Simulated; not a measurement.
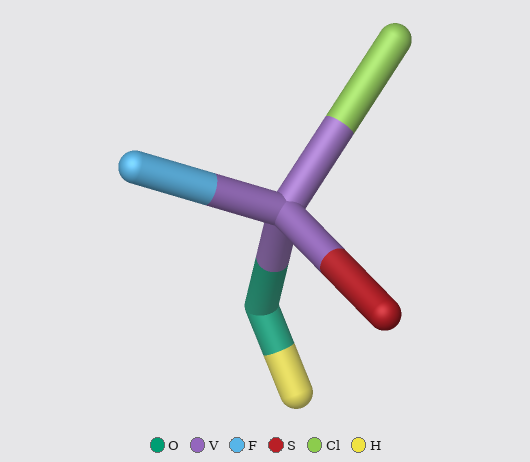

The picture shows a molecular structure as a stick model.

Charge 0, singlet. Computed geometry: PBE0-D4/def2-TZVP optimisation.

> Give the formula.

ClFHOSV, 6 atoms: 1 chlorine, 1 fluorine, 1 hydrogen, 1 oxygen, 1 sulfur and 1 vanadium.

> Count the bonded pairs by element.

1 O–V, 1 F–V, 1 S–V, 1 Cl–V, 1 O–H.

> Give the symmetry (Schoenflies symbol).

C1.

> How many sets of symmetry-equivalent atoms are there?

6: 1 O, 1 V, 1 F, 1 S, 1 Cl, 1 H.

More results for the same structure follow; atom numbers are the same in all pictures, views and colours differ.

### Shape

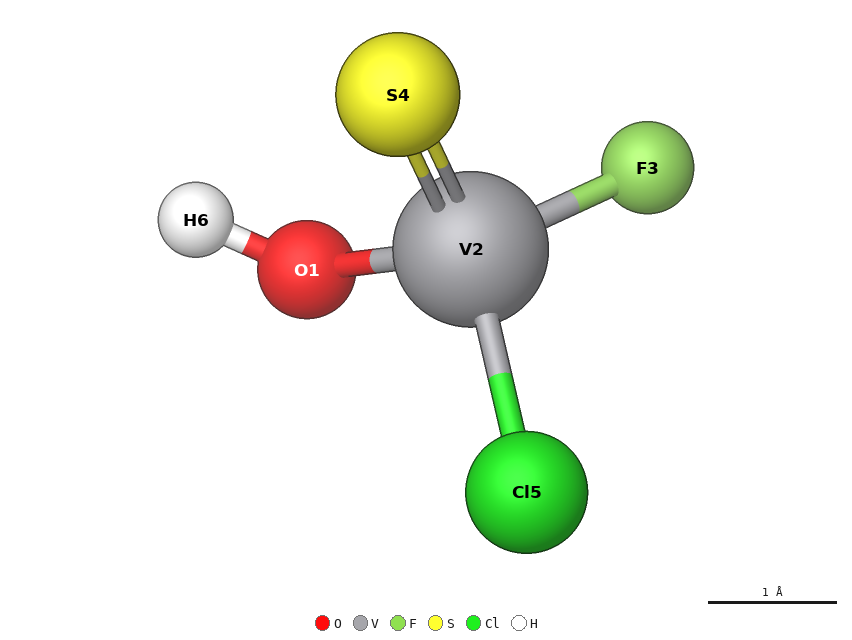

The atoms are numbered.

List the bonds and their lengths.

| bond | length (Å) |
| --- | --- |
| O1–V2 | 1.732 |
| O1–H6 | 0.962 |
| V2–F3 | 1.717 |
| V2–S4 | 1.987 |
| V2–Cl5 | 2.139 |

### Vibrations

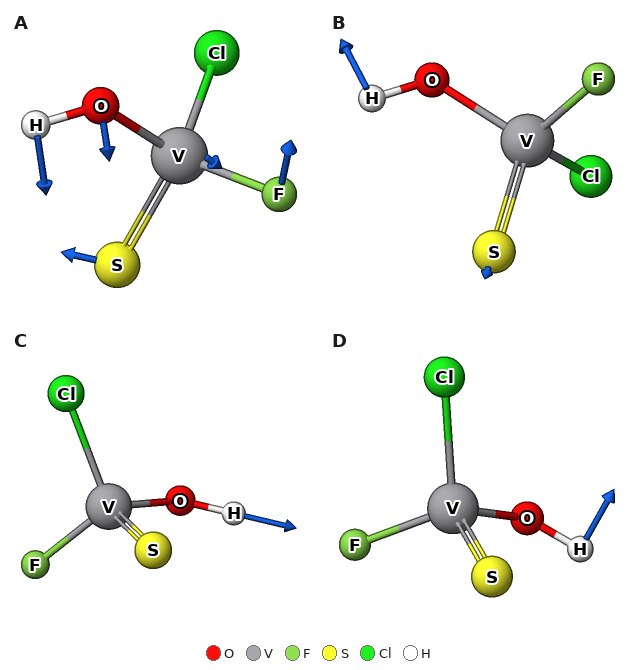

4 normal modes of one molecule or complex, as arrows. Harmonic vibrations computed with RKS PBE0-D4/def2-TZVP at a stationary point of the same level.

> Match the panels to the wavenumbers 228 cm⁻¹, 382 cm⁻¹, 664 cm⁻¹, 3879 cm⁻¹.

A: 228 cm⁻¹, angle bending
B: 664 cm⁻¹
C: 3879 cm⁻¹, O–H stretching
D: 382 cm⁻¹, a torsion or out-of-plane motion in which bond lengths and bond angles hardly change

### Electronic properties

Method: RKS SPW92 (LDA)/def2-TZVPP.

What does the calculation give?

- HOMO energy (Kohn–Sham orbital): −7.40 eV
- LUMO energy (Kohn–Sham orbital): −4.73 eV
- HOMO–LUMO gap: 2.67 eV

### Dipole moment

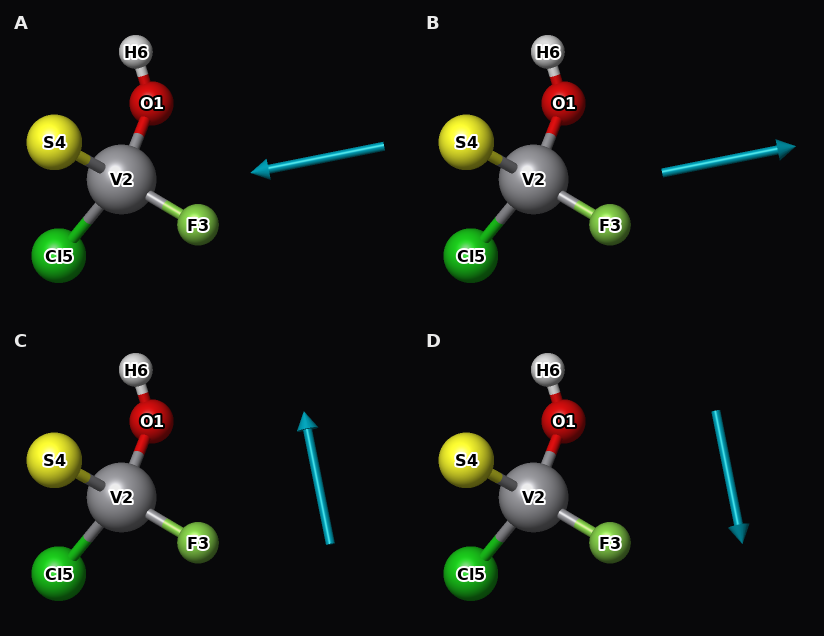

The same molecule four times, each with an arrow. Properties computed with RKS PBE0-D4/def2-TZVP.

> Which arrow points along the dipole moment, from the negative to the positive end?

C. The dipole moment is 2.47 D; it points from the side of F3 to the side of H6 (the outermost atoms at the two ends).

### Charges

The questions are on Mulliken charges. Properties computed with RKS PBE0-D4/def2-TZVP.

List the Mulliken charges.

| atom | value (e) |
| --- | --- |
| O1 | −0.61 |
| V2 | 1.23 |
| F3 | −0.41 |
| S4 | −0.28 |
| Cl5 | −0.29 |
| H6 | 0.36 |

Mulliken values depend strongly on the basis set and can even reverse the polarity of a bond.

Time and hardware: 3 timed runs behind this (inputs of 6 atoms) needed 1.6 to 58 s of wall time each, on 4 threads of Intel Xeon 6975P-C (where recorded). Of these: PBE0-D4/def2-TZVP relaxation, 19 s; PBE0-D4/def2-TZVP vibrational analysis, 58 s. Launch command of the longest: `dft run in.yaml --threads 4 --pin off --events-out ev --progress --plain --max-ram 10444MiB`. The times give a sense of scale, and aren't a controlled comparison. Some hosts were shared, so the times are rough. The program was a development build.
